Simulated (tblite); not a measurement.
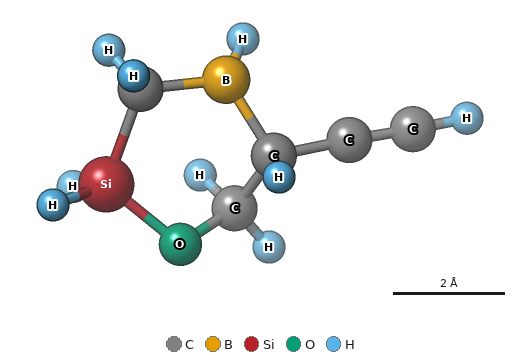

The structure as given in the input (ball-and-stick view, seen at a tilt).

Run report: C5H9BOSi, geometry relaxation (part 1 of 4)

C5H9BOSi, computed with GFN2-xTB geometry optimisation, gas phase (tblite 0.8.0).

It belongs to a series of runs on one base structure; here: constitutional isomer.

Input:
```
{"job": {"kind": "relax", "xc": "GFN2-xTB", "basis": "xTB"}, "charge": 0, "multiplicity": 1}
C      3.388700     0.956700     0.220900
C      2.234700     0.644700     0.448200
C      0.860300     0.245600     0.774300
B     -0.172400     1.218000    -0.009100
C     -1.705400     0.822500     0.121600
Si    -1.933600    -0.999200     0.488400
O     -0.472900    -1.627000     1.153700
C      0.554200    -1.133800     0.320800
H      4.368800     1.249400     0.012000
H      0.753600     0.357800     1.868400
H      0.220500     1.578000    -1.064100
H     -2.129100     1.436300     0.926500
H     -2.203500     1.022400    -0.850100
H     -3.052600    -1.136600     1.420200
H     -2.163800    -1.738700    -0.760900
H      1.394900    -1.815100     0.259800
H      0.050600    -1.069100    -0.691000
```

The first line tells a small driver script what to run in tblite; the rest is the geometry in Å.

Command:
```bash
OMP_NUM_THREADS=1 python <driver script> task.json out
```

Output:
```
step      E/eV     max force
  0    -605.50004    3.055
  1    -605.71445    5.757
  2    -605.80646    4.109
  3    -605.96991    0.752
  4    -606.03054    0.662
  5    -606.11713    1.233
  6    -606.15837    0.719
  7    -606.18990    0.519
  8    -606.22283    0.650
  9    -606.26446    0.978
 10    -606.29660    0.699
 11    -606.32058    0.417
 12    -606.34193    0.547
 13    -606.36753    0.903
 14    -606.40049    0.897
 15    -606.43541    0.654
 16    -606.46297    0.394
 17    -606.47831    0.272
 18    -606.48796    0.263
 19    -606.49759    0.259
 20    -606.50746    0.286
 21    -606.51637    0.302
 22    -606.52311    0.256
 23    -606.52794    0.198
 24    -606.53235    0.170
 25    -606.53743    0.255
 26    -606.54202    0.221
 27    -606.54482    0.101
 28    -606.54670    0.112
 29    -606.54886    0.162
 30    -606.55154    0.195
 31    -606.55406    0.132
 32    -606.55589    0.090
 33    -606.55736    0.098
 34    -606.55907    0.138
 35    -606.56126    0.148
 36    -606.56365    0.121
 37    -606.56585    0.120
 38    -606.56800    0.133
 39    -606.57046    0.152
 40    -606.57376    0.179
 41    -606.57801    0.183
 42    -606.58181    0.174
 43    -606.58399    0.190
 44    -606.58623    0.143
 45    -606.58873    0.143
 46    -606.59134    0.165
 47    -606.59332    0.107
 48    -606.59455    0.077
 49    -606.59540    0.084
 50    -606.59633    0.080
 51    -606.59749    0.099
 52    -606.59818    0.062
 53    -606.59870    0.051
 54    -606.59912    0.062
 55    -606.59960    0.081
 56    -606.60002    0.064
 57    -606.60031    0.043
 58    -606.60052    0.050
 59    -606.60077    0.063
 60    -606.60111    0.059
 61    -606.60146    0.046
 62    -606.60171    0.041
 63    -606.60185    0.038
 64    -606.60198    0.040
 65    -606.60214    0.030
 66    -606.60236    0.033
 67    -606.60258    0.038
 68    -606.60278    0.049
 69    -606.60302    0.053
 70    -606.60339    0.067
 71    -606.60394    0.071
 72    -606.60456    0.052
 73    -606.60502    0.053
 74    -606.60532    0.044
 75    -606.60561    0.053
 76    -606.60596    0.057
 77    -606.60632    0.051
 78    -606.60663    0.040
 79    -606.60692    0.048
 80    -606.60724    0.047
 81    -606.60759    0.042
 82    -606.60785    0.038
 83    -606.60802    0.029
 84    -606.60817    0.027
 85    -606.60833    0.034
 86    -606.60846    0.042
 87    -606.60856    0.023
 88    -606.60862    0.016
 89    -606.60868    0.021
 90    -606.60873    0.021
 91    -606.60876    0.012
 92    -606.60878    0.010
 93    -606.60880    0.011
 94    -606.60882    0.016
 95    -606.60884    0.014
 96    -606.60886    0.011
 97    -606.60888    0.013
 98    -606.60892    0.019
 99    -606.60896    0.023
100    -606.60900    0.015
101    -606.60902    0.010
102    -606.60903    0.012
103    -606.60905    0.021
104    -606.60908    0.020
105    -606.60911    0.018
106    -606.60912    0.028
107    -606.60913    0.012
108    -606.60914    0.007
```

Trajectory as extended XYZ (Å, eV, eV/Å), 48 of the 109 frames kept, from step=0 to step=108:
```
17
Properties=species:S:1:pos:R:3:forces:R:3 step=0 energy=-605.50004
C     3.3887    0.9567    0.2209   -2.1820  -0.5860   0.4250
C     2.2347    0.6447    0.4482    1.7220   0.2510  -0.1110
C     0.8603    0.2456    0.7743    1.2490   2.7630   0.3740
B    -0.1724    1.2180   -0.0091   -0.1820  -1.7830  -0.8790
C    -1.7054    0.8225    0.1216    0.6140   1.2160  -0.4590
Si   -1.9336   -0.9992    0.4884    0.4830  -1.3420   1.2090
O    -0.4729   -1.6270    1.1537   -1.7120   0.3830  -0.7960
C     0.5542   -1.1338    0.3208   -1.6220  -0.6630  -0.9410
H     4.3688    1.2494    0.0120    0.1500   0.0470  -0.0630
H     0.7536    0.3578    1.8684    0.0620  -0.4490  -0.2070
H     0.2205    1.5780   -1.0641   -0.0390   0.5020   0.3280
H    -2.1291    1.4363    0.9265   -0.2750  -0.1940  -0.3640
H    -2.2035    1.0224   -0.8501   -0.0670   0.3230   0.8050
H    -3.0526   -1.1366    1.4202    0.3190  -0.2140   0.1040
H    -2.1638   -1.7387   -0.7609    0.0200   0.0120   0.0580
H     1.3949   -1.8151    0.2598    0.1290  -0.1070   0.2960
H     0.0506   -1.0691   -0.6910    1.3320  -0.1600   0.2200
17
Properties=species:S:1:pos:R:3:forces:R:3 step=2 energy=-605.80646
C     3.3854    0.9566    0.2209   -2.5610  -0.7010   0.5310
C     2.2307    0.6358    0.4589    3.9150   1.0750  -0.6320
C     0.9041    0.3384    0.7832   -1.8140  -1.3050  -0.0420
B    -0.1765    1.1510   -0.0443    0.3580  -0.3710  -0.6550
C    -1.6831    0.8606    0.1077   -0.0590  -0.9040   0.5070
Si   -1.9186   -1.0434    0.5305   -1.1350   0.8830  -0.6500
O    -0.5352   -1.6130    1.1233    0.6840  -0.2050  -0.0460
C     0.5025   -1.1500    0.2931    1.0960   0.7700   1.2160
H     4.3625    1.2473    0.0120    0.2750   0.0220  -0.1000
H     0.7569    0.3410    1.8621    0.0820  -0.1000   0.1860
H     0.2192    1.5978   -1.0525    0.0420   0.2760  -0.0770
H    -2.1401    1.4295    0.9128   -0.1640   0.0160  -0.0730
H    -2.2075    1.0364   -0.8208   -0.3180   0.4240  -0.0040
H    -3.0407   -1.1458    1.4258    0.0210  -0.2660   0.3950
H    -2.1632   -1.7379   -0.7578   -0.0270   0.0760   0.2040
H     1.3959   -1.8173    0.2726   -0.6760   0.3120   0.4130
H     0.1006   -1.0750   -0.6881    0.2830  -0.0030  -1.1720
17
Properties=species:S:1:pos:R:3:forces:R:3 step=5 energy=-606.11713
C     3.3833    0.9574    0.2212    0.9280   0.2650  -0.1990
C     2.2644    0.6437    0.4700   -1.1420  -0.3210   0.3360
C     0.8824    0.3097    0.7793    0.4600   0.1930   0.0860
B    -0.1669    1.0982   -0.0948   -0.0890   0.0050  -0.0010
C    -1.6857    0.8279    0.1187   -0.1980   0.1800  -0.2160
Si   -1.9589   -1.0176    0.5161   -0.0920  -0.1130   0.0030
O    -0.5415   -1.6082    1.0972   -0.0970   0.2150  -0.2420
C     0.5201   -1.1117    0.3161   -0.2310  -0.3490  -0.4390
H     4.3686    1.2445    0.0077    0.0390  -0.0240  -0.0220
H     0.7627    0.3291    1.8678   -0.0350   0.0070  -0.0520
H     0.2239    1.6281   -1.0593    0.0280   0.1070  -0.1280
H    -2.1511    1.4265    0.9025    0.1510  -0.0390   0.0360
H    -2.2271    1.0693   -0.7985   -0.1410   0.1410   0.1010
H    -3.0365   -1.1703    1.4604    0.0160  -0.2120   0.3210
H    -2.1674   -1.7337   -0.7462   -0.1560  -0.0300  -0.0780
H     1.3630   -1.8022    0.3134    0.0810  -0.0620   0.4380
H     0.1600   -1.0788   -0.7320    0.4750   0.0390   0.0550
17
Properties=species:S:1:pos:R:3:forces:R:3 step=7 energy=-606.18990
C     3.3905    0.9607    0.2193    0.0210  -0.0050   0.0150
C     2.2678    0.6422    0.4871    0.0260   0.0190  -0.0210
C     0.8916    0.3151    0.7817   -0.0390  -0.0020  -0.0780
B    -0.1657    1.0585   -0.1311   -0.0660   0.4430   0.2620
C    -1.6930    0.8235    0.1119   -0.0850   0.1680  -0.1690
Si   -1.9887   -1.0145    0.5138   -0.0770  -0.0810  -0.0260
O    -0.5602   -1.5923    1.0633   -0.0490   0.1080  -0.1360
C     0.5137   -1.1081    0.3056    0.1290  -0.2240  -0.1110
H     4.3775    1.2422    0.0029    0.0000  -0.0300   0.0000
H     0.7640    0.3196    1.8684   -0.1050   0.0720  -0.0520
H     0.2271    1.6536   -1.0670   -0.0490  -0.1540  -0.0210
H    -2.1502    1.4221    0.8976    0.2720   0.0170   0.1920
H    -2.2493    1.1001   -0.7775   -0.1940   0.0730  -0.1960
H    -3.0302   -1.1990    1.5004    0.0930  -0.1590   0.1960
H    -2.1799   -1.7331   -0.7439   -0.2610  -0.0700  -0.1750
H     1.3487   -1.7984    0.3655    0.2260  -0.1920   0.3450
H     0.2294   -1.0801   -0.7585    0.1570   0.0160  -0.0240
17
Properties=species:S:1:pos:R:3:forces:R:3 step=9 energy=-606.26446
C     3.3988    0.9631    0.2192   -0.7250  -0.2290   0.2020
C     2.2719    0.6427    0.5018    0.8740   0.2800  -0.3390
C     0.8967    0.3141    0.7759   -0.4060  -0.0570  -0.1510
B    -0.1713    1.0625   -0.1421   -0.0630   0.3520   0.2100
C    -1.7103    0.8314    0.0905    0.0580   0.0380   0.0460
Si   -2.0268   -1.0150    0.5049   -0.0350   0.0700  -0.1350
O    -0.5805   -1.5678    1.0171   -0.0020  -0.1460  -0.0820
C     0.5229   -1.1220    0.2876    0.4220   0.1440   0.4400
H     4.3880    1.2374   -0.0020   -0.0470  -0.0340   0.0330
H     0.7552    0.3176    1.8636   -0.1130   0.0430  -0.1320
H     0.2261    1.6646   -1.0780   -0.0850  -0.2080   0.0780
H    -2.1232    1.4192    0.9108    0.2170   0.0070   0.1230
H    -2.2894    1.1381   -0.7747   -0.1040   0.0550  -0.1630
H    -3.0145   -1.2428    1.5589    0.2800  -0.0520  -0.0900
H    -2.2182   -1.7386   -0.7573   -0.3240   0.0020  -0.0670
H     1.3537   -1.8114    0.4505    0.0250  -0.0820   0.0840
H     0.3140   -1.0811   -0.7872    0.0270  -0.1820  -0.0560
17
Properties=species:S:1:pos:R:3:forces:R:3 step=11 energy=-606.32058
C     3.3999    0.9617    0.2231   -0.1460  -0.0610   0.0430
C     2.2761    0.6471    0.5000    0.0010   0.0780  -0.1720
C     0.8899    0.3123    0.7638   -0.1180   0.1040  -0.0430
B    -0.1825    1.0969   -0.1286   -0.0490  -0.0900  -0.0760
C    -1.7239    0.8444    0.0741    0.0710  -0.0160   0.1240
Si   -2.0491   -1.0134    0.4893    0.1490   0.1090  -0.1680
O    -0.5917   -1.5580    0.9805    0.0450  -0.2270  -0.0770
C     0.5486   -1.1318    0.2899    0.0650   0.2130   0.2630
H     4.3902    1.2313   -0.0025   -0.0630  -0.0350   0.0530
H     0.7404    0.3221    1.8506   -0.0650   0.0310  -0.0960
H     0.2202    1.6567   -1.0832   -0.0600  -0.0280   0.0580
H    -2.0866    1.4178    0.9299    0.0180  -0.0030   0.0000
H    -2.3217    1.1648   -0.7836    0.0750   0.0460   0.1320
H    -2.9863   -1.2758    1.5931    0.3320   0.0280  -0.2510
H    -2.2681   -1.7428   -0.7734   -0.3060   0.0960   0.0560
H     1.3645   -1.8279    0.5154   -0.0770   0.0610  -0.0440
H     0.3730   -1.0931   -0.7989    0.1270  -0.3050   0.1960
17
Properties=species:S:1:pos:R:3:forces:R:3 step=14 energy=-606.40049
C     3.3917    0.9538    0.2310    0.5220   0.1440  -0.1450
C     2.2615    0.6625    0.4742   -0.8780  -0.1090   0.1470
C     0.8682    0.3316    0.7449    0.2540  -0.0600   0.0960
B    -0.2020    1.1164   -0.1304    0.0470  -0.2630  -0.2080
C    -1.7299    0.8609    0.0713   -0.0640   0.0570   0.0290
Si   -2.0482   -0.9984    0.4451    0.2020  -0.1050   0.0110
O    -0.6006   -1.5797    0.9212    0.0830   0.0290  -0.0200
C     0.5819   -1.1244    0.3216   -0.2970  -0.4270  -0.4270
H     4.3826    1.2171    0.0063   -0.0090  -0.0270   0.0390
H     0.7113    0.3362    1.8241   -0.0080   0.1780   0.1700
H     0.2033    1.6477   -1.0842    0.0200   0.2030  -0.2070
H    -2.0423    1.4160    0.9561   -0.1650  -0.0090   0.0370
H    -2.3478    1.2074   -0.7668    0.1430   0.0270   0.2650
H    -2.8950   -1.3125    1.5948    0.0900   0.0750  -0.1240
H    -2.3844   -1.7300   -0.7857   -0.1680   0.1470  -0.0070
H     1.3694   -1.8343    0.5956    0.0930   0.2280   0.1420
H     0.4731   -1.1584   -0.7795    0.1350  -0.0880   0.2020
17
Properties=species:S:1:pos:R:3:forces:R:3 step=16 energy=-606.46297
C     3.3834    0.9465    0.2361   -0.1190   0.0010  -0.0300
C     2.2350    0.6832    0.4556    0.0370   0.0230   0.0840
C     0.8526    0.3417    0.7310    0.0040  -0.3330  -0.0260
B    -0.2152    1.0974   -0.1670    0.0710   0.0180  -0.0840
C    -1.7388    0.8761    0.0734    0.0140   0.0540   0.0720
Si   -2.0493   -0.9881    0.4003   -0.0110  -0.2050   0.1330
O    -0.6103   -1.5969    0.8454    0.1020   0.0190  -0.0650
C     0.6008   -1.1390    0.3312    0.0600  -0.3420  -0.1870
H     4.3787    1.2001    0.0161   -0.0530  -0.0200   0.0370
H     0.6822    0.3595    1.8104    0.0030   0.1940   0.0710
H     0.1881    1.6641   -1.1023    0.0040   0.1000  -0.2270
H    -2.0121    1.4114    0.9829   -0.1380  -0.0650   0.0850
H    -2.3739    1.2668   -0.7225    0.0330   0.0060   0.0700
H    -2.7919   -1.3544    1.6011   -0.1110   0.1210  -0.0560
H    -2.5193   -1.7038   -0.7960   -0.0220   0.1920  -0.0220
H     1.3719   -1.8196    0.7073    0.1360   0.2000   0.1660
H     0.6110   -1.2331   -0.7635   -0.0120   0.0360  -0.0210
17
Properties=species:S:1:pos:R:3:forces:R:3 step=18 energy=-606.48796
C     3.3752    0.9441    0.2360   -0.2350  -0.0310   0.0010
C     2.2224    0.6922    0.4535    0.2550  -0.0470   0.0420
C     0.8458    0.3283    0.7221   -0.0930  -0.0500  -0.1020
B    -0.2173    1.0880   -0.1907    0.0280   0.1120   0.0100
C    -1.7419    0.8838    0.0787    0.0830  -0.0200   0.0690
Si   -2.0516   -0.9921    0.3855   -0.0050  -0.0150   0.0660
O    -0.6100   -1.6053    0.8045    0.0330  -0.1600  -0.0780
C     0.6143   -1.1606    0.3275    0.1870   0.0420   0.1340
H     4.3739    1.1911    0.0227   -0.0730   0.0040   0.0350
H     0.6689    0.3803    1.8061   -0.0150   0.0620  -0.1520
H     0.1811    1.6780   -1.1235   -0.0440  -0.0560  -0.0710
H    -2.0061    1.4049    1.0001   -0.0630  -0.1010   0.0710
H    -2.3853    1.2964   -0.6967   -0.0070  -0.0250   0.0000
H    -2.7513   -1.3683    1.6036   -0.1970   0.1030   0.0200
H    -2.5835   -1.6799   -0.8015    0.0390   0.1770  -0.0170
H     1.3800   -1.8020    0.7712    0.1230   0.0200   0.0750
H     0.6784   -1.2668   -0.7596   -0.0150  -0.0150  -0.1030
17
Properties=species:S:1:pos:R:3:forces:R:3 step=21 energy=-606.51637
C     3.3564    0.9440    0.2292    0.2650   0.0560  -0.0500
C     2.2147    0.6817    0.4616   -0.2330  -0.1480  -0.0050
C     0.8360    0.3114    0.7028    0.0590   0.2960  -0.0120
B    -0.2140    1.1007   -0.2016   -0.0750  -0.0640  -0.0140
C    -1.7306    0.8880    0.0972   -0.0060  -0.0530  -0.0200
Si   -2.0357   -1.0005    0.3880    0.1160   0.1590  -0.0540
O    -0.5948   -1.6431    0.7754   -0.0800  -0.1130   0.0040
C     0.6410   -1.1811    0.3327   -0.1610   0.2000  -0.0190
H     4.3563    1.1869    0.0357    0.0630   0.0500   0.0020
H     0.6561    0.4116    1.7820   -0.1040  -0.0980  -0.0860
H     0.1687    1.6768   -1.1543   -0.0530  -0.0870   0.0530
H    -2.0201    1.3829    1.0252    0.0470  -0.0610   0.0460
H    -2.3808    1.3003   -0.6751   -0.0210  -0.0550   0.0430
H    -2.7630   -1.3462    1.5933   -0.1610   0.0330   0.1160
H    -2.6154   -1.6269   -0.8078    0.0810   0.0890  -0.0310
H     1.4142   -1.7812    0.8118    0.0830  -0.1420   0.0100
H     0.7038   -1.2932   -0.7564    0.1780  -0.0610   0.0170
```

Cost: the GFN2-xTB geometry optimisation behind this (17 atoms in its input) took 1.3 s of wall time on one thread of Arm Neoverse N1, with a peak memory of 0.18 GiB. The host was shared with other jobs, which can slow a run.
